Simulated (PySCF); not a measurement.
Input

```
{"job": {"kind": "nmr", "xc": "PBE0", "basis": "pcSseg-1"}, "charge": 0, "multiplicity": 1}
C     -2.655077     0.100986     0.206353
C     -1.516706     0.427256    -0.375335
C     -0.296882    -0.442250    -0.407634
N      0.857353     0.287101     0.070123
Si     2.463322    -0.010861    -0.454066
H     -2.789333    -0.852778     0.691096
H     -3.505201     0.761848     0.211659
H     -1.392328     1.389152    -0.853889
H     -0.089584    -0.739595    -1.440405
H     -0.473923    -1.357342     0.176617
H      0.709455     0.639443     1.003712
H      3.005231    -1.335521    -0.105372
H      3.248555     1.035655     0.193832
H      2.434438     0.096432    -1.913908
```

Command:

```sh
OMP_NUM_THREADS=1 python probes_run.py task.json out
```

Geometry: GFN2-xTB.

These are results of PBE0/pcSseg-1, SCF density, gas phase, non-relativistic (PySCF), not measurements.

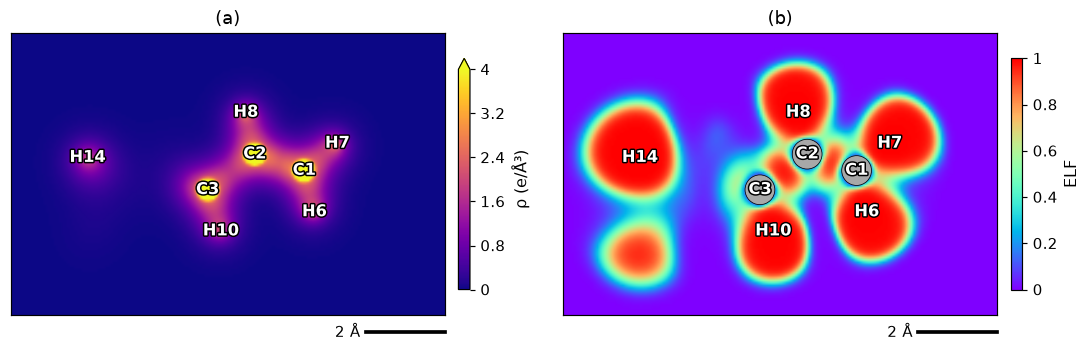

C$_{3}$H$_{9}$NSi. (a) electron density; (b) ELF on the plane of atoms C2, C1 and H6. Grey discs cover the atomic cores in the ELF map.

**What does the map show?**

- Atoms in the plane: C and H.
- C–C (1.32 Å): the density is about 2.3 e/Å³ at the midpoint; the ELF peaks at about 0.90 between the atoms; a short, multiple covalent bond.
- C–C (1.50 Å): the density is about 1.7 e/Å³ at the midpoint; the ELF peaks at about 0.95 between the atoms; localised, covalent bonding.
- C–H (1.08 Å): the density is about 2 e/Å³ at the midpoint; the ELF climbs to about 1 towards the hydrogen, as it does in any bond to H: an ordinary covalent bond to hydrogen.

Cost: the PBE0/pcSseg-1 NMR shielding run behind this (14 atoms in its input) took 24 s (wall time) on one thread of Intel Xeon at 2.7 GHz, with a peak memory of 0.66 GiB. The host was shared with other jobs.
